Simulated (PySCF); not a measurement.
# C₅H₇N: runs on many settings

Aim: see how C₅H₇N (`C=C(C#N)CC`) answers to the choice of functional, basis, grid and SCF options, and what happens with inputs that are wrong on purpose.

The runs use PySCF 2.14.0, with density-fitted response routines of our own; the level of theory stands in each step. All values are computed, except where a source is named. Atoms count from 0, in the outputs and in this text.

**1. The molecule as given**

13 atoms, charge 0, multiplicity 1; geometry from: GFN2-xTB.

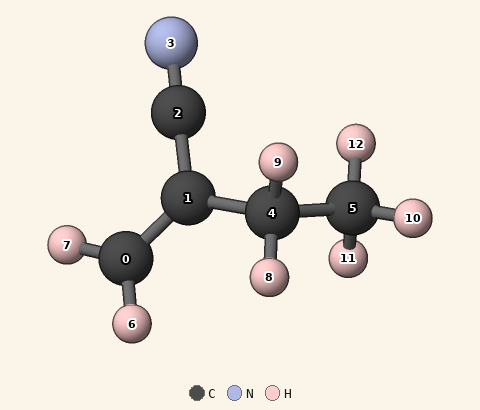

The starting geometry (carbon dark grey, nitrogen light blue, hydrogen pink), atoms numbered.

**2. Shielding tensors: LDA/6-31G-J in benzene**

The job: settings as JSON, then the geometry in Å.

```
{"job": {"kind": "nmr", "xc": "LDA", "basis": "6-31G-J", "solvent": "benzene", "pop": true}, "charge": 0, "multiplicity": 1}
C     -1.616936    -1.051006    -0.317615
C     -0.815363    -0.082853     0.119502
C     -1.264715     1.261258     0.121236
N     -1.614553     2.352961     0.133569
C      0.588827    -0.294351     0.613484
C      1.600485     0.368819    -0.321561
H     -1.296808    -2.079542    -0.326411
H     -2.612774    -0.846992    -0.673583
H      0.786696    -1.365826     0.680799
H      0.686275     0.138863     1.612926
H      2.611076     0.216296     0.049459
H      1.530458    -0.055683    -1.321264
H      1.412945     1.438542    -0.388270
```

Method: GIAO LDA/6-31G-J NMR shielding, non-relativistic, IEF-PCM benzene.

The run is started by

```sh
$ OMP_NUM_THREADS=1 python probes_run.py task.json out
```

The driver reads the jobs from task.json and runs them one after another.

What it wrote:

```text
coarse grid: 10832 points
cycle   1  E = -247.1533643312  dE =  5.498e-01  |g| = 5.663e-01  |ddm| = 3.616e+00
cycle   2  E = -246.9725424130  dE =  1.808e-01  |g| = 1.050e+00  |ddm| = 1.750e+00
cycle   3  E = -247.1995486341  dE = -2.270e-01  |g| = 3.806e-01  |ddm| = 1.213e+00
cycle   4  E = -247.2307696849  dE = -3.122e-02  |g| = 9.129e-02  |ddm| = 3.909e-01
cycle   5  E = -247.2324947849  dE = -1.725e-03  |g| = 3.145e-02  |ddm| = 1.296e-01
cycle   6  E = -247.2327345765  dE = -2.398e-04  |g| = 1.377e-02  |ddm| = 4.929e-02
cycle   7  E = -247.2327858601  dE = -5.128e-05  |g| = 1.345e-03  |ddm| = 1.389e-02
cycle   8  E = -247.2327862541  dE = -3.941e-07  |g| = 6.694e-04  |ddm| = 2.385e-03
final grid: 104640 points
cycle   9  E = -247.1825765390  dE = -1.256e-04  |g| = 5.502e-03  |ddm| = 3.517e-02
cycle  10  E = -247.1825703142  dE =  6.225e-06  |g| = 6.877e-03  |ddm| = 1.156e-02
cycle  11  E = -247.1825816684  dE = -1.135e-05  |g| = 2.224e-03  |ddm| = 8.198e-03
cycle  12  E = -247.1825826533  dE = -9.849e-07  |g| = 1.088e-03  |ddm| = 2.979e-03
cycle  13  E = -247.1825828861  dE = -2.328e-07  |g| = 2.841e-04  |ddm| = 9.528e-04
cycle  14  E = -247.1825829047  dE = -1.854e-08  |g| = 1.228e-04  |ddm| = 4.012e-04
cycle  15  E = -247.1825829085  dE = -3.844e-09  |g| = 1.208e-05  |ddm| = 1.245e-04
cycle  16  E = -247.1825829085  dE = -3.695e-11  |g| = 5.348e-06  |ddm| = 2.024e-05
converged SCF energy = -247.1825829085

GIAO shielding tensors (ppm)
atom      isotropic    diamagn.    paramagn.     s11        s22        s33       span
  0 C       49.406     253.682    -204.276    -61.657     52.750    157.123    218.780
  1 C       56.330     253.839    -197.509    -53.721     71.554    151.157    204.879
  2 C       63.489     263.012    -199.523    -53.055    -40.192    283.713    336.768
  3 N      -29.712     340.040    -369.752   -168.969   -154.969    234.803    403.772
  4 C      153.788     243.023     -89.236    140.552    145.316    175.495     34.944
  5 C      173.646     245.852     -72.206    162.447    169.332    189.159     26.713
  6 H       26.162      30.267      -4.104     22.765     25.864     29.859      7.093
  7 H       26.094      28.511      -2.417     22.547     25.571     30.164      7.617
  8 H       29.966      30.671      -0.705     25.807     29.179     34.911      9.104
  9 H       29.672      29.819      -0.147     26.155     28.197     34.666      8.511
 10 H       31.069      29.538       1.531     26.824     28.304     38.078     11.253
 11 H       31.302      29.822       1.481     27.531     29.504     36.872      9.341
 12 H       30.700      30.244       0.455     26.163     30.246     35.689      9.526
```

It took 6.8 s on 1 thread of Arm Neoverse V1, shared host; peak memory 0.5 GiB.

No reference compound was run at this level, so shieldings alone are listed. Atoms listed in one row are averaged.

```
        atoms                         environment  σ (ppm)
           C0                terminal =CH2 carbon     49.4
           C1     fully substituted alkene carbon     56.3
           C2                      nitrile carbon     63.5
           C4                     allylic sp3 CH2    153.8
           C5                       methyl carbon    173.6
           H7  hydrogen on a terminal =CH2 carbon    26.09
           H6  hydrogen on a terminal =CH2 carbon    26.16
       H8, H9      hydrogen on an allylic sp3 CH2    29.82
H10, H11, H12         hydrogen on a methyl carbon    31.02
           N3                    nitrile nitrogen    -29.7
```

The run also stored atomic charges by several schemes (e):

```
atoms  Mulliken    IAO  Hirshfeld  ESP fit
   C0     -0.36  -0.30      -0.07    -0.38
   C1      0.19  -0.02       0.03    -0.26
   C2     -0.05   0.13       0.07     0.61
   N3     -0.22  -0.25      -0.23    -0.57
   C4     -0.41  -0.29      -0.05     0.18
   C5     -0.54  -0.47      -0.11    -0.38
```

Mulliken charges:

C0 -0.36; C1 0.19; C2 -0.05; N3 -0.22; C4 -0.41; C5 -0.54; H6 0.19; H7 0.20; H8 0.20; H9 0.21; H10 0.19; H11 0.19; H12 0.20

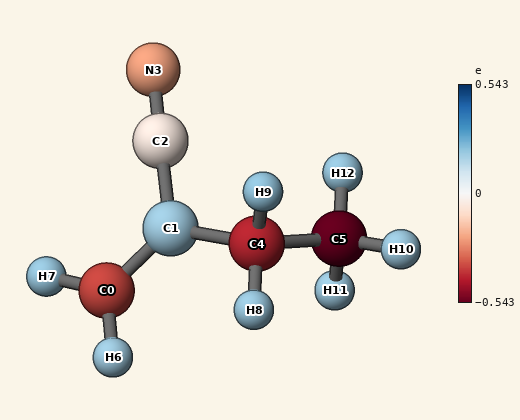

Mulliken charges, as colours on the atoms.

Mayer bond orders: C0–C1 1.84, C1–C2 1.00, C2–N3 2.99, C1–C4 0.98, C4–C5 0.97.

**3. Spin-spin couplings: KT3/IGLO-II**

Same as in step 2 but for these lines:

```diff
@@ -1,2 +1,2 @@
-{"job": {"kind": "nmr", "xc": "LDA", "basis": "6-31G-J", "solvent": "benzene", "pop": true}, "charge": 0, "multiplicity": 1}
+{"job": {"kind": "j", "xc": "KT3", "basis": "IGLO-II"}, "charge": 0, "multiplicity": 1}
 C     -1.616936    -1.051006    -0.317615
```

With the program's defaults for keys left out, this is: KT3/IGLO-II indirect spin-spin coupling, non-relativistic, gas phase.

What it wrote:

```text
coarse grid: 10832 points
cycle   1  E = -253.5477778991  dE =  5.334e-01  |g| = 5.782e-01  |ddm| = 2.892e+00
cycle   2  E = -253.3053439149  dE =  2.424e-01  |g| = 1.160e+00  |ddm| = 1.331e+00
cycle   3  E = -253.5941838213  dE = -2.888e-01  |g| = 3.992e-01  |ddm| = 1.000e+00
cycle   4  E = -253.6321734384  dE = -3.799e-02  |g| = 4.885e-02  |ddm| = 2.678e-01
cycle   5  E = -253.6326522137  dE = -4.788e-04  |g| = 2.049e-02  |ddm| = 5.388e-02
cycle   6  E = -253.6327392470  dE = -8.703e-05  |g| = 1.059e-02  |ddm| = 2.591e-02
cycle   7  E = -253.6327694245  dE = -3.018e-05  |g| = 2.785e-03  |ddm| = 9.321e-03
cycle   8  E = -253.6327714437  dE = -2.019e-06  |g| = 4.925e-04  |ddm| = 2.421e-03
final grid: 104640 points
cycle   9  E = -253.5691126731  dE = -5.125e-04  |g| = 9.891e-03  |ddm| = 4.325e-02
cycle  10  E = -253.5690892592  dE =  2.341e-05  |g| = 1.238e-02  |ddm| = 1.603e-02
cycle  11  E = -253.5691153446  dE = -2.609e-05  |g| = 7.317e-03  |ddm| = 1.342e-02
cycle  12  E = -253.5691282673  dE = -1.292e-05  |g| = 1.938e-03  |ddm| = 5.249e-03
cycle  13  E = -253.5691288846  dE = -6.173e-07  |g| = 1.156e-03  |ddm| = 1.850e-03
cycle  14  E = -253.5691292080  dE = -3.235e-07  |g| = 1.885e-04  |ddm| = 7.955e-04
cycle  15  E = -253.5691292163  dE = -8.249e-09  |g| = 4.765e-05  |ddm| = 1.717e-04
cycle  16  E = -253.5691292170  dE = -6.697e-10  |g| = 9.106e-06  |ddm| = 6.102e-05
converged SCF energy = -253.5691292170

Indirect spin-spin couplings (Hz)
  i      j    bonds     total        FC       PSO       DSO        SD
  0 C    1 C    1     75.900    83.678    -7.977     0.199         -
  0 C    2 C    2      1.446     1.391     0.063    -0.007         -
  0 C    3 N    3     -1.929    -1.259     0.258     0.042    -0.969
  0 C    4 C    2      1.350     1.701    -0.313    -0.038         -
  0 C    5 C    3      3.162     3.117     0.096    -0.052         -
  0 C    6 H    1    168.967   168.325     0.009     0.633         -
  0 C    7 H    1    170.286   169.677    -0.016     0.625         -
  0 C    8 H    3      6.717     7.024    -0.345     0.038         -
  0 C    9 H    3      7.191     7.322     0.276    -0.407         -
  0 C   10 H    4      0.437     0.454     0.317    -0.333         -
  0 C   11 H    4     -0.428    -0.409     0.002    -0.021         -
  0 C   12 H    4     -0.378    -0.357     0.257    -0.278         -
  1 C    2 C    1     76.477    78.365    -2.185     0.297         -
  1 C    3 N    2      5.793     5.171     0.125     0.064     0.433
  1 C    4 C    1     39.749    40.646    -1.153     0.257         -
  1 C    5 C    2     -3.143    -2.953    -0.222     0.033         -
  1 C    6 H    2     -0.028     1.627    -1.271    -0.384         -
  1 C    7 H    2     -3.677    -2.129    -1.132    -0.416         -
  1 C    8 H    2     -3.821    -3.549    -0.255    -0.017         -
  1 C    9 H    2     -8.489    -8.447    -0.042    -0.001         -
  1 C   10 H    3     12.938    12.959     0.353    -0.375         -
  1 C   11 H    3      2.449     2.401    -0.080     0.127         -
  1 C   12 H    3      3.768     3.790    -0.125     0.103         -
  2 C    3 N    1     -8.256    -3.900     0.840    -0.011    -5.185
  2 C    4 C    2      3.792     3.805    -0.052     0.038         -
  2 C    5 C    3      1.627     1.618    -0.024     0.034         -
  2 C    6 H    3     17.014    17.032     0.428    -0.446         -
  2 C    7 H    3      9.488     9.434    -0.090     0.144         -
  2 C    8 H    3      9.838     9.804     0.416    -0.381         -
  2 C    9 H    3      3.445     3.396    -0.113     0.163         -
  2 C   10 H    4     -0.260    -0.259     0.236    -0.237         -
  2 C   11 H    4     -0.200    -0.223     0.031    -0.008         -
  2 C   12 H    4     -0.278    -0.340    -0.329     0.391         -
  3 N    4 C    3     -0.592    -0.644    -0.011     0.031     0.033
  3 N    5 C    4      0.154     0.124    -0.006     0.015     0.020
  3 N    6 H    4      0.210     0.087    -0.162     0.188     0.097
  3 N    7 H    4      0.597     0.454     0.046     0.077     0.020
  3 N    8 H    4     -0.347    -0.329    -0.226     0.181     0.027
  3 N    9 H    4      0.246     0.253    -0.037     0.071    -0.040
  4 C    5 C    1     27.738    27.787    -0.231     0.182         -
  4 C    6 H    3      7.307     7.439    -0.145     0.012         -
  4 C    7 H    3     11.682    11.796     0.363    -0.476         -
  4 C    8 H    1    136.218   134.880     0.448     0.889         -
  4 C    9 H    1    135.836   134.482     0.467     0.887         -
  4 C   10 H    2     -3.275    -3.274     0.172    -0.173         -
  4 C   11 H    2     -5.110    -5.098     0.146    -0.159         -
  4 C   12 H    2     -5.397    -5.414     0.165    -0.147         -
  5 C    6 H    4     -2.142    -2.113     0.120    -0.149         -
  5 C    7 H    4     -2.024    -2.010     0.282    -0.296         -
  5 C    8 H    2     -4.258    -4.237     0.180    -0.201         -
  5 C    9 H    2     -6.247    -6.248     0.186    -0.186         -
  5 C   10 H    1    130.381   128.911     0.850     0.620         -
  5 C   11 H    1    132.005   130.568     0.780     0.657         -
  5 C   12 H    1    132.499   131.104     0.721     0.674         -
  6 H    7 H    2     -4.234    -4.251     3.484    -3.468         -
  6 H    8 H    4     -0.579    -0.646    -1.532     1.598         -
  6 H    9 H    4     -3.141    -2.981     1.095    -1.254         -
  6 H   10 H    5     -0.348    -0.262     0.776    -0.863         -
  6 H   11 H    5      0.194     0.237    -0.121     0.078         -
  7 H    8 H    4     -0.258    -0.052     1.454    -1.661         -
  7 H    9 H    4     -2.350    -2.176     1.543    -1.717         -
  7 H   11 H    5      0.219     0.307     0.636    -0.723         -
  8 H    9 H    2    -16.017   -15.994     2.152    -2.175         -
  8 H   10 H    3      3.625     3.754     0.378    -0.506         -
  8 H   11 H    3      4.531     4.640     0.369    -0.479         -
  8 H   12 H    3     16.409    16.592     2.624    -2.807         -
  9 H   10 H    3      4.600     4.712     0.348    -0.459         -
  9 H   11 H    3     16.377    16.560     2.651    -2.833         -
  9 H   12 H    3      4.346     4.432     0.318    -0.404         -
 10 H   11 H    2    -16.568   -16.494     2.607    -2.680         -
 10 H   12 H    2    -17.274   -17.217     2.572    -2.629         -
 11 H   12 H    2    -16.615   -16.564     2.439    -2.490         -
```

It took 22 s on 1 thread of Arm Neoverse V1, shared host; peak memory 0.5 GiB.

Couplings of 1 Hz or more over one to four bonds, nine at most for each number, with means over like pairs (isotopes 13C, 1H, 15N):

```
   pair  bonds  J (Hz)  Fermi contact (Hz)  dihedral (°)
  C0–H7      1   170.3               169.7             –
  C0–H6      1   169.0               168.3             –
  C4–H8      1   136.0               134.7             –
 C5–H10      1   131.6               130.2             –
  C1–C2      1    76.5                78.4             –
  C0–C1      1    75.9                83.7             –
  C1–C4      1    39.7                40.6             –
  C4–C5      1    27.7                27.8             –
  C2–N3      1    -8.3                -3.9             –
H10–H11      2   -16.8               -16.8             –
  H8–H9      2   -16.0               -16.0             –
  C1–H8      2    -6.2                -6.0             –
  C1–N3      2     5.8                 5.2             –
  C5–H8      2    -5.3                -5.2             –
 C4–H10      2    -4.6                -4.6             –
  H6–H7      2    -4.2                -4.3             –
  C2–C4      2     3.8                 3.8             –
  C1–H7      2    -3.7                -2.1             –
  C2–H6      3    17.0                17.0          -180
  C4–H7      3    11.7                11.8          -179
  C2–H7      3     9.5                 9.4             0
 H8–H10      3     8.3                 8.4             –
  C4–H6      3     7.3                 7.4             1
  C0–H8      3     7.0                 7.2             –
  C2–H8      3     6.6                 6.6             –
 C1–H10      3     6.4                 6.4             –
  C0–C5      3     3.2                 3.1           114
  C5–H6      4    -2.1                -2.1             –
  C5–H7      4    -2.0                -2.0             –
  H6–H8      4    -1.9                -1.8             –
  H7–H8      4    -1.3                -1.1             –
```

Means hide unlike values in this fixed geometry: C1–H8 from -8.5 to -3.8 Hz; H8–H10 from 3.6 to 16.4 Hz; C2–H8 from 3.4 to 9.8 Hz. They hold only if the pairs exchange fast.

The spin-dipole term was solved for some atoms only; pairs without it lack that part.

Quadrupole couplings from the field gradients of the same density:

```
atom  isotope  eQq/h (MHz)     η
  N3      14N       -4.264  0.02
```

[end of part 1 of 2]
